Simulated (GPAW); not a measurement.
# Polarising honeycomb SnS monolayer with a field along the normal

The dipole of the cell at several fields, atoms fixed. What does the strongest field give, and what length does the slope stand for?

**Method.** GPAW 26.7.0, plane waves (400 eV), PAW setups, PBE, 9×9 mesh, a dipole layer in the vacuum; geometry relaxed without an applied field with GPAW. The cell's area is 12.18 Å², and e/ε0 = 180.95 V Å.

The runs, one held back:

```
field (V/Å)  dipole (e Å)
       −0.2        0.0225
       −0.1        0.0494
      −0.05        0.0628
       0.05        0.0895
        0.1        0.1028
        0.2        0.1294
        0.3             ?
```

To predict: What is the dipole at 0.3 V/Å?

**Working.** A line through the 6 points has the slope α = 0.267 e Å per V/Å and the intercept p₀ = 0.0761 e Å (r.m.s. residual 8.6e−05). At 0.3 V/Å it gives p = 0.0761 + 0.267 × 0.3 = 0.1562 e Å; the run gives 0.1560 e Å, so the response stays linear to 0.3 % of the induced part. Dividing by ε0 and the area: α/(ε0 A) = 0.267 × 180.95 / 12.18 = 3.97 Å, against 1.46 Å between the outer nuclei. For a gapped layer this length is t(1 − 1/ε), so it fixes ε only once a thickness t is chosen.

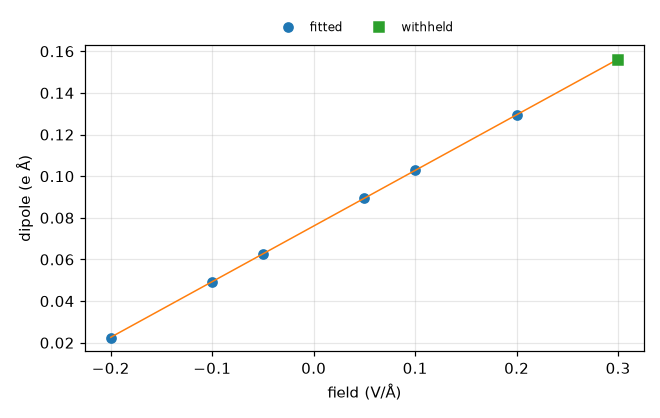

The line and the withheld run.

**Limits.** This is the electronic response alone; ions that move would add to it in polar layers. No run was spin-polarised, so magnetic states weren't tested. Spin-orbit coupling is left out, which matters for the heavier atoms here. Layers with unlike faces were relaxed with their cell in a fully periodic cell without the dipole layer, so their atoms felt a small spurious field.

Wall times in the study that this comes from, which may hold more runs than are used here (GPAW, PBE, SnS, 2 atoms, k-mesh 9×9), all on 1 thread of Intel Xeon Platinum 8488C (Sapphire Rapids), shared host:

| run | cutoff | runs | wall time |
| --- | --- | --- | --- |
| relaxation | 600 eV | 1 | 25 s |
| whole script | 400 eV | 8 | 13 to 39 s each |

[Logs are printed without paths, hosts, clocks, repeated set-up lines and the standing remarks that a program may print on its own settings, such as how far it seeks lower states.]
